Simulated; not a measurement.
```
Yb Pb
1.0
     0.00000    3.47336    0.00000
     0.00000    0.00000    4.54140
     3.47336    0.00000    0.00000
Yb Pb
1 1
Cartesian
  3.2678 0.0000 0.0000
  1.9084 1.7367 2.2707
```

Space group Pmm2; a generated structure, not necessarily the stable one; built by placing these elements on a known structure type; changed on purpose from its base cell (mode 4 frozen in at -0.208 Å, strain +e along z and -e/2 along x and y +0.0233); not relaxed (largest force 0.7 eV/Å); computed without spin polarisation; no Hubbard U on the f states and no spin–orbit coupling.

Computed with an electronic-structure code, DFT PBEsol, scalar-relativistic, plane waves, PAW.

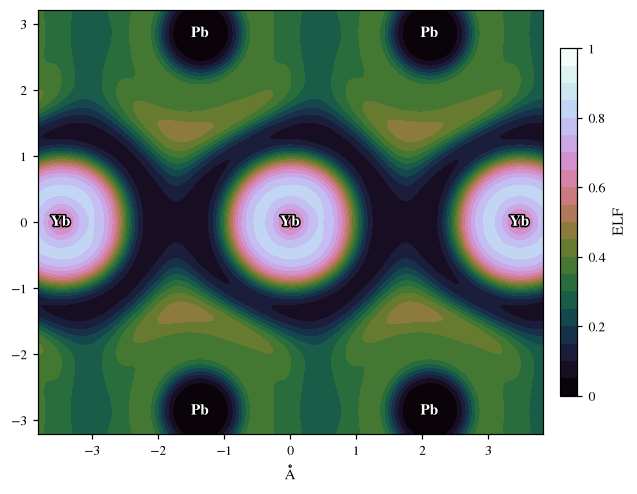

YbPb. Electron localisation function on the (110) plane of the conventional cell.

In a PAW calculation such maps are meaningful between the atoms, not at the nuclei.

What do the fields say about this system?

The plane passes through Yb and Pb nuclei.
Yb–Pb (3.17 Å): the ELF is about 0.30 at the midpoint and 0.10 at its lowest between the atoms (no shared electron pair shows on this line).
Yb–Yb (3.47 Å): the ELF is about 0.10 at the midpoint: no shared electron pair shows on this line.
Pb–Pb (3.47 Å): the ELF is about 0.25 at the midpoint: no shared electron pair shows on this line.
The features right at Yb lie inside the PAW spheres, where the map follows smoothed inner orbitals and isn't to be read closely.

Does the calculation give a band gap?

It is gapless in this calculation (a metal or semimetal).

Time and hardware: the PBEsol single point behind this (2 atoms in its input) took 26 s on 2 threads of Arm Neoverse V2, with a peak memory of 0.62 GiB. The command was `dft run input.yaml --threads 2 --pin off --max-ram 5120MiB --backend cpu --events-out ev --progress --plain --runs-dir out`. The host was shared, so the time is rough. The program was a development build.
